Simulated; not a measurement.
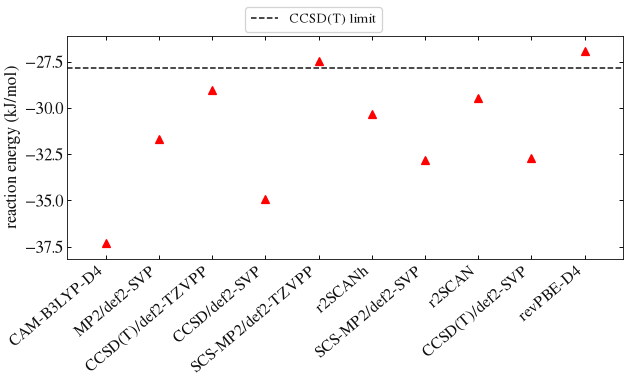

Electronic reaction energy of BSiH₂SCl (ClB1[SiH2]S1) + NH₃ (N) → BSiNH₄S (NB1[SiH2]S1) + HCl (Cl) (SMILES in brackets) at several levels (functionals in def2-TZVPP unless a basis is named), isolated molecules at PBE0-D4 triple-zeta geometries, minima by their frequencies, no zero-point or thermal terms. The line is frozen-core CCSD(T) at the basis limit (MP2 extrapolated from triple and quadruple zeta, plus CCSD(T) less MP2 in a smaller set). No dispersion term is added to r2SCANh and r2SCAN. The distance of MP2/def2-SVP, CCSD(T)/def2-TZVPP, CCSD/def2-SVP, SCS-MP2/def2-TZVPP, SCS-MP2/def2-SVP and CCSD(T)/def2-SVP to the limit includes basis error.

Q: What do zero-point energy and temperature add?

A: Zero-point change −4.0 kJ/mol; at 298.15 K and 1 bar the CCSD(T) limit plus thermal terms gives an enthalpy of reaction of −32.6 and a free energy of −29.4 kJ/mol (harmonic PBE0-D4 modes, ideal gas).

Q: Give the values.

A:
| level | kJ/mol | less CCSD(T) limit |
| --- | --- | --- |
| CAM-B3LYP-D4 | −37.3 | −9.5 |
| MP2/def2-SVP | −31.7 | −3.9 |
| CCSD(T)/def2-TZVPP | −29.0 | −1.2 |
| CCSD/def2-SVP | −34.9 | −7.1 |
| SCS-MP2/def2-TZVPP | −27.5 | 0.4 |
| r2SCANh | −30.3 | −2.5 |
| SCS-MP2/def2-SVP | −32.8 | −5.0 |
| r2SCAN | −29.4 | −1.6 |
| CCSD(T)/def2-SVP | −32.7 | −4.9 |
| revPBE-D4 | −26.9 | 0.9 |
| CCSD(T) limit | −27.8 | 0.0 |
